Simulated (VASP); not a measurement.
# Co under a change of volume

How do stress and energy of Co follow a change of volume?

Calculated with VASP 6.6.1; r2SCAN, spin-polarised from a ferromagnetic start; plane waves and PAW (Co), in the first sound run; inputs show where later runs differ.

### 1. Starting point

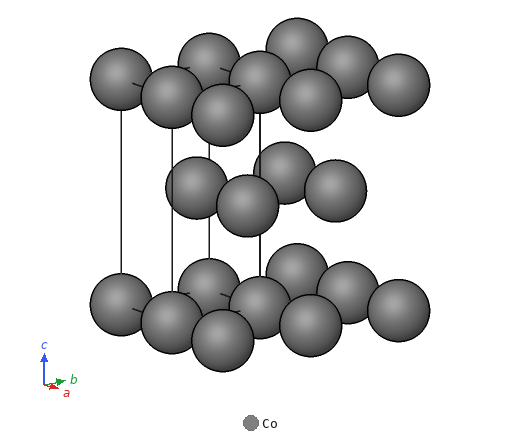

The starting structure, seen slightly off an axis (cobalt grey). 2×2×1 cells are drawn. Some periodic images of atoms are drawn too.

### 2. Relax the crystal, r2SCAN

The series starts from the cell that this level prefers, so that zero strain is near zero stress.

This step took 2 runs in a row; the last is shown.

Level: r2SCAN, spin-polarised from a ferromagnetic start; plane waves and PAW (Co).

Input file INCAR:

```
SYSTEM = Co
PREC = Accurate
ENCUT = 450
EDIFF = 1E-07
NELM = 120
ISMEAR = 1
SIGMA = 0.15
LREAL = .FALSE.
ALGO = Normal
METAGGA = R2SCAN
LASPH = .TRUE.
NBANDS = 18
ISPIN = 2
MAGMOM = 1.6 1.6
LMAXMIX = 4
LORBIT = 11
LWAVE = .FALSE.
LCHARG = .FALSE.
KPAR = 8
IBRION = 2
NSW = 40
ISIF = 3
EDIFFG = -0.005
POTIM = 0.4
```

Input file POSCAR:

```
Co
1.0
    2.4714923698      0.0000000000      0.0000000000
   -1.2357461849      2.1403751775      0.0000000000
    0.0000000000      0.0000000000      4.0130509563
Co
2
Direct
    0.0000000000      0.0000000000      0.0000000000
    0.3333333333      0.6666666667      0.5000000000
```

Input file KPOINTS:

```
Automatic mesh
0
Gamma
27 27 15
0 0 0
```

Potentials, in the order of the species: Co (PBE family, release 64).

Started as:

```console
$ mpirun -np 8 vasp_std
```

Output:

```text
[banner, memory and clock lines left out]
running    8 mpi-ranks, on    1 nodes
[...]
|                                                                             |
|           W    W    AA    RRRRR   N    N  II  N    N   GGGG   !!!           |
|           W    W   A  A   R    R  NN   N  II  NN   N  G    G  !!!           |
|           W    W  A    A  R    R  N N  N  II  N N  N  G       !!!           |
|           W WW W  AAAAAA  RRRRR   N  N N  II  N  N N  G  GGG   !            |
|           WW  WW  A    A  R   R   N   NN  II  N   NN  G    G                |
|           W    W  A    A  R    R  N    N  II  N    N   GGGG   !!!           |
|                                                                             |
|     For optimal performance we recommend to set                             |
|       NCORE = 2 up to number-of-cores-per-socket                            |
|     NCORE specifies how many cores store one orbital (NPAR=cpu/NCORE).      |
|     This setting can greatly improve the performance of VASP for DFT.       |
[...]
DAV:   6    -0.264136290884E+02    0.62715E-06   -0.77681E-08 24092   0.256E-03    0.107E-03
DAV:   7    -0.264136291013E+02   -0.12934E-07   -0.18584E-08 22012   0.168E-03
   2 F= -.26413629E+02 E0= -.26413638E+02  d E =-.292443E-06  mag=     3.4741
 trial-energy change:   -0.000000  1 .order   -0.000001   -0.000008    0.000007
 step:   0.5431(harm=  0.5431)  dis= 0.00000  next Energy=   -26.413631 (dE=-0.222E-05)
[...]
N       E                     dE             d eps       ncg     rms          rms(c)
DAV:   1    -0.264136510319E+02   -0.21943E-04   -0.18051E-04 45710   0.247E-01    0.371E-02
DAV:   2    -0.264136321574E+02    0.18874E-04   -0.55667E-05 48288   0.165E-01    0.271E-02
DAV:   3    -0.264136307491E+02    0.14083E-05   -0.50146E-06 50634   0.460E-02    0.108E-02
DAV:   4    -0.264136304540E+02    0.29511E-06   -0.24940E-07 43880   0.661E-03    0.349E-03
DAV:   5    -0.264136303206E+02    0.13333E-06   -0.76705E-08 22320   0.369E-03    0.107E-03
DAV:   6    -0.264136305944E+02   -0.27377E-06   -0.27465E-08 21880   0.144E-03    0.513E-04
DAV:   7    -0.264136305865E+02    0.79513E-08   -0.36635E-09 21816   0.606E-04
   3 F= -.26413631E+02 E0= -.26413638E+02  d E =-.177757E-05  mag=     3.4745
[...]
reached required accuracy - stopping structural energy minimisation
```

It took 5.2 min on 8 MPI ranks of Intel Xeon 6975P-C (Granite Rapids), shared host; peak memory 2.9 GiB; 41 min of CPU time.

The logs omit lines about the potential files and the build; timing stands in the text.

From OUTCAR (step 2):

```text
  Total       -0.0002115     -0.0002115     -0.0024679      0.0000000     -0.0000000      0.0000000
  in kB       -0.0159662     -0.0159662     -0.1863276      0.0000000     -0.0000000      0.0000000
  external PRESSURE =      -0.0727534 kB  Pullay stress =       0.0000000 kB

 POSITION                                       TOTAL-FORCE (eV/Angst)
 -----------------------------------------------------------------------------------
      0.00000      0.00000      0.00000         0.000000     -0.000000      0.000000
     -0.00000      1.42675      2.00624        -0.000000      0.000000      0.000000
 -----------------------------------------------------------------------------------
    total drift:                               -0.000000      0.000000     -0.000000

  FREE ENERGIE OF THE ION-ELECTRON SYSTEM (eV)
  ---------------------------------------------------
  free  energy   TOTEN  =       -26.4136305865 eV

  energy  without entropy=      -26.4136531546  energy(sigma->0) =      -26.41363811

 reached required accuracy - stopping structural energy minimisation

 magnetization (x)
# of ion       s       p       d       tot
------------------------------------------
    1       -0.013  -0.086   1.896   1.797
    2       -0.013  -0.086   1.896   1.797
--------------------------------------------------
tot         -0.025  -0.172   3.792   3.595

[... 3 further parts left out ...]
[key lines of the parts left out:]
E-fermi :  10.6398
```

Numbers from this step:

```
energy(sigma→0) of the program : -26.4136 eV
stress, compression positive   : xx, yy, zz 0.00, 0.00, -0.02 GPa
volume                         : 21.221 Å³
ionic steps                    : 3
```

### 3. Relax at fixed volume, r2SCAN

One member in full: the volume is scaled by 1.02, and shape and atoms relax at that volume.

Level: r2SCAN, spin-polarised from a ferromagnetic start; plane waves and PAW (Co).

Changes to INCAR since step 2:

```diff
@@ -18,7 +18,7 @@
 LCHARG = .FALSE.
-KPAR = 8
+KPAR = 2
 IBRION = 2
 NSW = 40
-ISIF = 3
-EDIFFG = -0.005
+ISIF = 4
+EDIFFG = -0.004
 POTIM = 0.4
```

Input file POSCAR:

```
Co
1.0
    2.4875727318      0.0000000000      0.0000000000
   -1.2437863659      2.1543011795      0.0000000000
    0.0000000000      0.0000000000      4.0390602831
Co
2
Direct
    0.0000000000      0.0000000000      0.0000000000
    0.3333333333      0.6666666667      0.5000000000
```

KPOINTS is that of step 2.

Started as:

```console
$ mpirun -np 2 vasp_std
```

Output:

```text
[banner, memory and clock lines left out]
running    2 mpi-ranks, on    1 nodes
[...]
[... a notice as in an earlier step ...]

 LDA part: xc-table for (None), standard interpolation
 POSCAR, INCAR and KPOINTS ok, starting setup
[...]
entering main loop
       N       E                     dE             d eps       ncg     rms          rms(c)
DAV:   1     0.662085981561E+02    0.66209E+02   -0.71221E+03 44968   0.118E+03
DAV:   2    -0.278708269362E+02   -0.94079E+02   -0.85549E+02 43502   0.223E+02
DAV:   3    -0.314727600327E+02   -0.36019E+01   -0.34951E+01 47634   0.572E+01
DAV:   4    -0.315423186682E+02   -0.69559E-01   -0.69505E-01 58298   0.641E+00
[...]
DAV:  17    -0.264082071812E+02    0.25069E-06   -0.44680E-08 22848   0.224E-03    0.363E-04
DAV:  18    -0.264082069811E+02    0.20007E-06   -0.84012E-09 22378   0.936E-04    0.134E-04
DAV:  19    -0.264082069867E+02   -0.56027E-08   -0.12595E-09 22292   0.339E-04
   1 F= -.26408207E+02 E0= -.26408202E+02  d E =-.264082E+02  mag=     3.4990
[...]
DAV:   2    -0.264082411344E+02    0.34433E-04   -0.29276E-05 54242   0.841E-02    0.262E-02
DAV:   3    -0.264082200246E+02    0.21110E-04   -0.16171E-05 50498   0.390E-02    0.794E-03
DAV:   4    -0.264082265097E+02   -0.64850E-05   -0.15504E-06 53014   0.157E-02    0.213E-03
DAV:   5    -0.264082264506E+02    0.59024E-07   -0.13732E-07 32496   0.507E-03
   2 F= -.26408226E+02 E0= -.26408216E+02  d E =-.194639E-04  mag=     3.5002
 trial-energy change:   -0.000019  1 .order   -0.000020   -0.000029   -0.000010
 step:   1.5473(harm=  1.5473)  dis= 0.00000  next Energy=   -26.408230 (dE=-0.226E-04)
[...]
N       E                     dE             d eps       ncg     rms          rms(c)
DAV:   1    -0.264082429907E+02   -0.16481E-04   -0.60920E-04 46882   0.184E-01    0.270E-02
DAV:   2    -0.264082341648E+02    0.88259E-05   -0.87520E-06 53822   0.465E-02    0.143E-02
DAV:   3    -0.264082252080E+02    0.89568E-05   -0.50014E-06 50326   0.216E-02    0.443E-03
DAV:   4    -0.264082283909E+02   -0.31828E-05   -0.45652E-07 44634   0.895E-03    0.119E-03
DAV:   5    -0.264082284133E+02   -0.22427E-07   -0.74048E-08 23690   0.345E-03
   3 F= -.26408228E+02 E0= -.26408215E+02  d E =-.214266E-04  mag=     3.5008
[...]
reached required accuracy - stopping structural energy minimisation
```

The job ended after 14 min (2 MPI ranks; peak memory 0.72 GiB).

Parts of OUTCAR (step 3):

```text
  Total       -0.5888987     -0.5888987     -0.5914013      0.0000000     -0.0000000      0.0000000
  in kB      -43.5901754    -43.5901754    -43.7754218      0.0000000     -0.0000000      0.0000000
  external PRESSURE =     -43.6519242 kB  Pullay stress =       0.0000000 kB

 POSITION                                       TOTAL-FORCE (eV/Angst)
 -----------------------------------------------------------------------------------
      0.00000      0.00000     -0.00000        -0.000000     -0.000000     -0.000000
     -0.00000      1.43552      2.02144         0.000000      0.000000      0.000000
 -----------------------------------------------------------------------------------
    total drift:                               -0.000000      0.000000     -0.000000

  FREE ENERGIE OF THE ION-ELECTRON SYSTEM (eV)
  ---------------------------------------------------
  free  energy   TOTEN  =       -26.4082284133 eV

  energy  without entropy=      -26.4081869934  energy(sigma->0) =      -26.40821461

 magnetization (x)
# of ion       s       p       d       tot
------------------------------------------
    1       -0.012  -0.085   1.914   1.816
    2       -0.012  -0.085   1.914   1.816
--------------------------------------------------
tot         -0.025  -0.170   3.827   3.632

[... 2 parts as in an earlier step ...]

[... 2 further parts left out ...]
[key lines of the parts left out:]
E-fermi :  10.3633
```

Read from the output:

| Property | Result |
| --- | --- |
| energy(sigma→0) of the program | -26.4082 eV |
| stress, compression positive | xx, yy, zz -4.36, -4.36, -4.38 GPa |
| ionic steps | 3 |

### 4. All members

The other members went through these steps as far as the tables show, with the same cutoff and, step by step, the same mesh; 9 runs are not shown. The session took 6.0 core hours (wall time by ranks) on a shared machine.

| volume over the relaxed volume | volume (Å³/atom) | pressure (GPa) | energy above the unstrained row (meV/atom) |
| --- | --- | --- | --- |
| 0.940 | 9.974 | 16.570 | 31.861 |
| 0.960 | 10.186 | 10.438 | 13.755 |
| 0.980 | 10.398 | 4.914 | 3.409 |
| 0.990 | 10.504 | ? | ? |
| 1 | 10.610 | -0.003 | 0.000 |
| 1.010 | 10.716 | -2.252 | 0.637 |
| 1.020 | 10.823 | -4.365 | 2.707 |
| 1.040 | 11.035 | -8.250 | 10.838 |
| 1.060 | 11.247 | -11.747 | 23.867 |

### 5. A fit to the known rows

A least-squares cubic through the 8 rows shown, with u the logarithm of the volume ratio: pressure = − 549.4 u³ + 548.7 u² − 231.7 u + 0.008595 (GPa), r.m.s. residual 0.011 GPa.

For the withheld row, u = -0.01005, the fit gives 2.393 GPa.

### 6. The withheld row

The calculation gives 2.380 GPa, so the prediction is 0.013 GPa too high, within twice the residual of the fit.

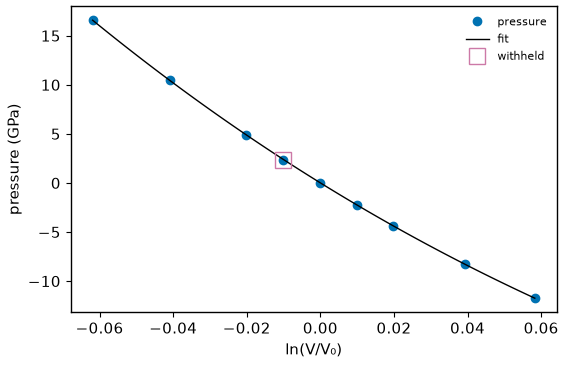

The rows, the fit and the withheld row.

A cubic of the pressure in ln(V/V₀) through all rows has the slope −B at V₀: B = 232 GPa, and its curvature gives B′ = 4.7.

### 7. Results

| Property | Result |
| --- | --- |
| error of the predicted pressure | 0.013 GPa |
| bulk modulus | 232 GPa |

What this shows: The slope of the energy gives 0.18 GPa at the relaxed volume where the pressure column has 0.00 GPa, a mark of the finite basis or of the smearing. These are static values: temperature and zero-point motion are left out. In a metal the slopes also depend on mesh and smearing, which were held through the series.

[Lines on the potential files, build, host, timing and source positions are cut from VASP's logs without a mark.]

[Logs are printed without paths, hosts, clocks, repeated set-up lines and the standing remarks that a program may print on its own settings, such as how far it seeks lower states.]

[Hosts, paths, dates, database ids (printed as entryN), source tags and the programs' standing remarks are cut or masked in the printed files.]

[In band tables of VASP the shares of atoms and orbitals are scaled to a sum of 1 inside the atoms' spheres.]
